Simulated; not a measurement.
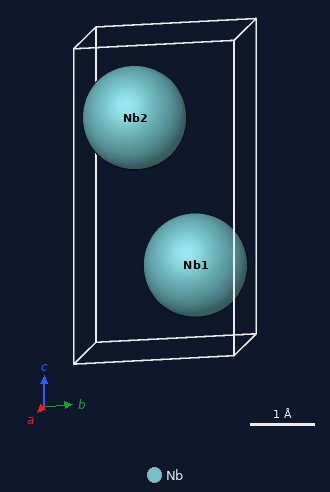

**Figure 1.** The input geometry (spheres-only view of the cell of the calculation, seen at an oblique angle; atoms are numbered from 1 in the order of the input). An atom can appear more than once, as a periodic image.

Run report: Nb, geometry relaxation

System: Nb (P6₃/mmc, 2 atoms in the cell).
Method: DFT, PBEsol, plane waves, PAW.

The run did not end well. Figures and captions count atoms from 1; the log counts them from 0 in places.

### The input
```yaml
crystal:
  lattice:
    - [2.7558851127, 0.0, 0.0]
    - [-1.3779425564, 2.3866665175, 0.0]
    - [0.0, 0.0, 5.0425948058]
  atoms:
    - { symbol: Nb, position: [0.3333333333, 0.6666666667, 0.25] }
    - { symbol: Nb, position: [0.6666666667, 0.3333333333, 0.75] }
  symmetry: { detect: false }
kpoints:
  mp_grid: { grid: [17, 17, 9] }
scf:
  occupations: { method: fermi_dirac, width: 0.05 }
  mixing: { algorithm: broyden, beta: 0.05, ndim: 2 }
hamiltonian:
  xc: pbesol
  pseudopotentials: { kind: paw }
output:
  forces: true
  stress: true
relax:
  f_tol: 0.005
  max_steps: 30
  cell: { stress_tol: 0.04, fix: [volume] }
```

Launch command:
```bash
dft run input.yaml --threads 1 --pin off --max-ram 2048MiB --backend cpu --events-out ev --progress --plain --runs-dir out
```

### What the program printed
```
the start keeps a symmetry that the run doesn't impose, so 2 atoms are moved at random by 1.00e-2 Å, to let the relaxation leave a saddle point. relax.escape_saddle: false keeps them in place
Engine: dft, aarch64-unknown-linux-gnu
Pseudopotentials: kind: paw
Pseudopotential: Nb, paw, valence charge 13, recommended cutoff 420 eV (normal), Nb.paw
Functional definition: PBEsol
  exchange = pbesol_x
  correlation = pbesol_c
Crystal: 2 atoms, lattice volume = 33.167 Å³
Basis set: ecut = 420 eV, 659 PW (Γ), exchange–correlation on 40×40×72 points (8 copies of the dense FFT grid, shifted against one another)
Bands: 17, of which v1, the nominal top of the filled ones, is band 13 counted from 1 (12 counted from 0)
Symmetry: 1 space group operations
k-points: 1301 of 2601 (time reversal used)
Non-local potential: Nb, projectors of the file, l = 0: 3, l = 1: 2, l = 2: 2, l = 3: 1
PAW form: soft (Blöchl's): semilocal exchange-correlation on the pseudo side does not see the compensation charge
PAW frozen core: Nb, regenerated for the run's functional, and the local potential with it (the file was generated under x = pbe(κ = 0.804, μ = 0.2195149727645171), c = pbe(β = 0.06672455060314922))
PAW one-centre angular grid: Nb, 590 points (default); XC on 64 Gauss nodes
Initial density: superposition of atomic densities (neutral atoms: chi_scale 0, normalization atom), corrected by the library's trained network
Initial wavefunctions: pseudopotential atomic-orbital guess
Functional: x = pbesol(κ = 0.804, μ = 0.12345679012345678), c = pbesol(β = 0.046)
SCF iter   1: F=—  HF=-8990.154448 eV  |F-HF|=—  |Δ(HF+E_count)|=         —  Δρ=5.00e-3  dr2=5.73e-3  ethr=1.77e-3  ⟨swp⟩=5.2  Hψ=100091  notcnv=0
preconditioner: auto → Kerker (q_TF=auto, 2.620 Å⁻¹)  [metal: Δε(μ)=0.004 eV  Ē_g=4.385 eV  σ=0.050 eV  W_gap=0.02  n_scr=4 (ndim 2)  ℏωp=20.4 eV  f_vac=0.000  D(μ)=2.49/eV (n_scr^D=34)]
SCF iter   2: F=—  HF=-8990.153625 eV  |F-HF|=—  |Δ(HF+E_count)|=   8.23e-4  Δρ=4.76e-3  dr2=5.23e-3  ethr=2.21e-5  ⟨swp⟩=1.3  Hψ=33610  notcnv=0  κ⁻¹=1.0e0(r=1)
SCF iter   3: F=—  HF=-8990.152781 eV  |F-HF|=—  |Δ(HF+E_count)|=   8.43e-4  Δρ=2.78e-3  dr2=1.93e-3  ethr=2.01e-5  ⟨swp⟩=1.0  Hψ=22105  notcnv=0  κ⁻¹=1.3e-2(r=2)
SCF iter   4: F=—  HF=-8990.152364 eV  |F-HF|=—  |Δ(HF+E_count)|=   4.17e-4  Δρ=8.65e-4  dr2=1.33e-4  ethr=7.43e-6  ⟨swp⟩=2.6  Hψ=33934  notcnv=0  κ⁻¹=3.1e-5(r=2)
SCF iter   5: F=—  HF=-8990.152317 eV  |F-HF|=—  |Δ(HF+E_count)|=   4.74e-5  Δρ=1.48e-4  dr2=5.90e-6  ethr=5.13e-7  ⟨swp⟩=2.0  Hψ=35313  notcnv=0  κ⁻¹=5.0e-2(r=2)
SCF iter   6: F=—  HF=-8990.152315 eV  |F-HF|=—  |Δ(HF+E_count)|=   1.56e-6  Δρ=1.01e-4  dr2=1.68e-6  ethr=2.27e-8  ⟨swp⟩=1.5  Hψ=25237  notcnv=0  κ⁻¹=3.2e-2(r=2)
SCF iter   7: F=—  HF=-8990.152315 eV  |F-HF|=—  |Δ(HF+E_count)|=   1.45e-8  Δρ=9.77e-5  dr2=1.56e-6  ethr=6.47e-9  ⟨swp⟩=1.0  Hψ=22105  notcnv=0  κ⁻¹=6.2e-4(r=2)
SCF iter   8: F=—  HF=-8990.152316 eV  |F-HF|=—  |Δ(HF+E_count)|=   3.13e-7  Δρ=2.42e-5  dr2=1.06e-7  ethr=6.00e-9  ⟨swp⟩=2.5  Hψ=39957  notcnv=0  κ⁻¹=1.2e-3(r=2)
SCF iter   9: F=—  HF=-8990.152316 eV  |F-HF|=—  |Δ(HF+E_count)|=   9.95e-9  Δρ=2.18e-5  dr2=9.11e-8  ethr=3.85e-10  ⟨swp⟩=3.2  Hψ=60562  notcnv=0  κ⁻¹=1.0e-2(r=2)
SCF iter  10: F=—  HF=-8990.152316 eV  |F-HF|=—  |Δ(HF+E_count)|=   4.87e-9  Δρ=2.10e-5  dr2=8.32e-8  ethr=3.50e-10  ⟨swp⟩=2.0  Hψ=44320  notcnv=0  κ⁻¹=1.3e-2(r=2)
SCF iter  11: F=-8990.152316 eV  HF=-8990.152316 eV  |F-HF|=2.31e-9  |Δ(HF+E_count)|=   5.90e-8  Δρ=1.06e-5  dr2=1.56e-8  ethr=3.20e-10  ⟨swp⟩=4.0  Hψ=66539  notcnv=0
SCF 1 converged in 11 iterations: F = -8990.152316 eV  dr2 = 1.56e-8
  greatest PAW one-centre occupation: 0.998 electrons in one spin orbital (limit 2), on the Nb atom at site 1 (counted from 0), in its partial waves of l = 0
relax step   1: F+E_penalty+E_count = -8990.15231558 eV  Δ(F+E_penalty+E_count) = +0.000e0 eV  max|allowed force component| = 8.689e-2 eV/Å  Δτ_max = 0.0000 Å  P = +16.907 GPa  Ω = 33.167 Å³  fix = [volume]  reactions: volume +16.907 GPa  (11 SCF iters, dr2 threshold 1.00e-7 eV, accepted)
Basis set: ecut = 420 eV, 663 PW (Γ), exchange–correlation on 40×40×72 points (8 copies of the dense FFT grid, shifted against one another)
Initial density: handed on by an earlier stage of this run
Initial wavefunctions: those handed on with the density
iter 1 solved again at ethr=5.04e-5 eV; its pass at ethr=3.10e-3 eV (dr2=1.31e-2 eV) is discarded
SCF iter   1: F=—  HF=-8990.147558 eV  |F-HF|=—  |Δ(HF+E_count)|=         —  Δρ=4.30e-3  dr2=1.33e-2  ethr=5.04e-5  ⟨swp⟩=1.1  Hψ=143150  notcnv=0
preconditioner: auto → Kerker (q_TF=auto, 2.620 Å⁻¹)  [metal: Δε(μ)=0.001 eV  Ē_g=4.371 eV  σ=0.050 eV  W_gap=0.00  n_scr=4 (ndim 2)  ℏωp=20.4 eV  f_vac=0.000  D(μ)=2.48/eV (n_scr^D=34)]
SCF iter   2: F=—  HF=-8990.147350 eV  |F-HF|=—  |Δ(HF+E_count)|=   2.08e-4  Δρ=4.13e-3  dr2=1.23e-2  ethr=5.04e-5  ⟨swp⟩=1.0  Hψ=22117  notcnv=0  κ⁻¹=1.0e0(r=1)
SCF iter   3: F=—  HF=-8990.144734 eV  |F-HF|=—  |Δ(HF+E_count)|=   2.62e-3  Δρ=5.98e-4  dr2=5.70e-5  ethr=4.72e-5  ⟨swp⟩=2.0  Hψ=28776  notcnv=0  κ⁻¹=1.1e-6(r=2)
SCF iter   4: F=—  HF=-8990.144724 eV  |F-HF|=—  |Δ(HF+E_count)|=   1.01e-5  Δρ=5.95e-4  dr2=5.20e-5  ethr=2.19e-7  ⟨swp⟩=1.9  Hψ=26822  notcnv=0  κ⁻¹=1.1e-5(r=2)
SCF iter   5: F=—  HF=-8990.144726 eV  |F-HF|=—  |Δ(HF+E_count)|=   2.08e-6  Δρ=5.84e-4  dr2=4.64e-5  ethr=2.00e-7  ⟨swp⟩=2.0  Hψ=27944  notcnv=0  κ⁻¹=3.2e-3(r=2)
```

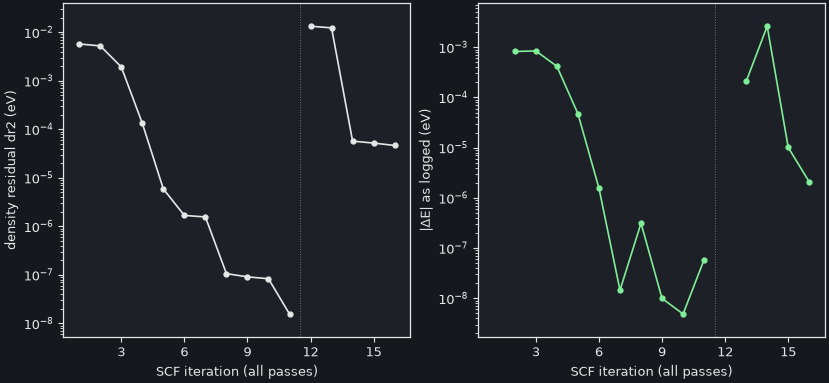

**Figure 2.** Convergence of the self-consistent field: density residual dr2 and size of the energy change against the SCF iteration. Dotted lines part the SCF passes that the log prints in full.

```
Step cancelled. What follows is not a result of the run: it is the report of the last solve that finished, which converged after 11 SCF iterations.
Free energy (F): -8990.152316 eV
Harris-Foulkes:  -8990.152316 eV  (|F-HF|=2.31e-9)
Internal energy: -8990.131871 eV  (E = F + TS)
E sigma→0 (E₀):  -8990.142093 eV
Entropy (-TS):   -0.020445 eV (-10.222 meV/atom)
Fermi energy:    19.805239 eV
--- Per-component energies (eV) ---
  E_band       = -89.883164
  E_kinetic    = 798.738170
  E_local      = -1305.230177  (includes V_loc(G=0)·N_el)
  E_nonlocal   = 244.967616
  E_hartree    = 409.768781
  E_xc         = -351.725170
  E_vxc        = -428.681687  (∫ρ·V_xc dr)
  E_paw        = -6036.462797  (= ΣΔE_a)
  E_vpaw       = -219.210470  (= ΣTr[D̂ρ^β])
  E_aug_tail   = 0.000013  (compensation charges beyond the density's cutoff)
  E_ewald      = -2750.565725
  E_core_change = 0.377418  (= ΣΔE_core)
  E_smearing   = -0.020445  (= −TS)
  E_closure    = 0.000000  (closes the sum)
  Σ components = -8990.152316   (vs F -8990.152316, Δ=0.00e0)
--- Forces (eV/Å), atoms counted from 1 ---
  atom   1  Nb    -0.00050594    -0.01404937     0.08689210
  atom   2  Nb     0.00050594     0.01404936    -0.08689215
  max |Σ_I F_I| component: 5.15e-8 eV/Å
--- Stress (GPa, compression-positive) ---
       17.708233       0.019084      -0.000466
        0.019084      16.964629      -0.009494
       -0.000466      -0.009494      16.049604
  P = ⅓ Tr σ = 16.9075 GPa (169.075 kbar)
--- Band table (eV; the first three rows and the last of 1301) ---
  k-point 0: bands = ["-34.7416", "-34.5370", "-11.4783", "-10.1123", "-9.8267", "-9.8224", "-9.7095", "-9.7031", "13.3729", "15.5647", "18.5547", "20.0420", "20.0618", "20.5612", "20.5868", "20.6335", "22.6443"]
  k-point 1: bands = ["-34.7356", "-34.5433", "-11.4400", "-10.1568", "-9.8230", "-9.8190", "-9.7130", "-9.7069", "13.4886", "15.5729", "18.5136", "20.0333", "20.0507", "20.3885", "20.5229", "20.5482", "22.7391"]
  k-point 2: bands = ["-34.7181", "-34.5614", "-11.3287", "-10.2836", "-9.8124", "-9.8093", "-9.7228", "-9.7177", "13.8187", "15.5785", "18.4097", "19.7791", "20.0209", "20.0330", "20.4222", "20.4459", "22.9997"]
  k-point 1300: bands = ["-34.3554", "-34.2889", "-11.6275", "-11.4580", "-10.7110", "-10.3207", "-10.2787", "-10.1118", "15.7334", "15.8435", "16.6695", "18.4682", "20.0641", "20.5537", "20.9150", "24.4982", "24.9743"]
End of that report.
Error: SIGTERM received: cancelled by the caller after 5 completed SCF iterations
```

### What the run reported

```json
{"quantity": "outcome", "value": "stopped at the time limit"}
{"quantity": "space group (tolerance 0.01 Å)", "value": "P6₃/mmc (194)"}
{"quantity": "hardware", "value": "1 thread of Arm Neoverse V1, 112 GiB of memory available, shared host"}
{"quantity": "wall time", "value": "2 min"}
{"quantity": "peak memory", "value": "1 GiB"}
```

### Diagnosis

Settings chosen away from the usual ones: scf.mixing.algorithm = "broyden", scf.mixing.beta = 0.05, scf.mixing.ndim = 2, crystal.symmetry = {"detect": false}. The run was cut off by its time limit, so the output is incomplete. Notes on the run: cancelled by the caller after 5 completed SCF iterations.
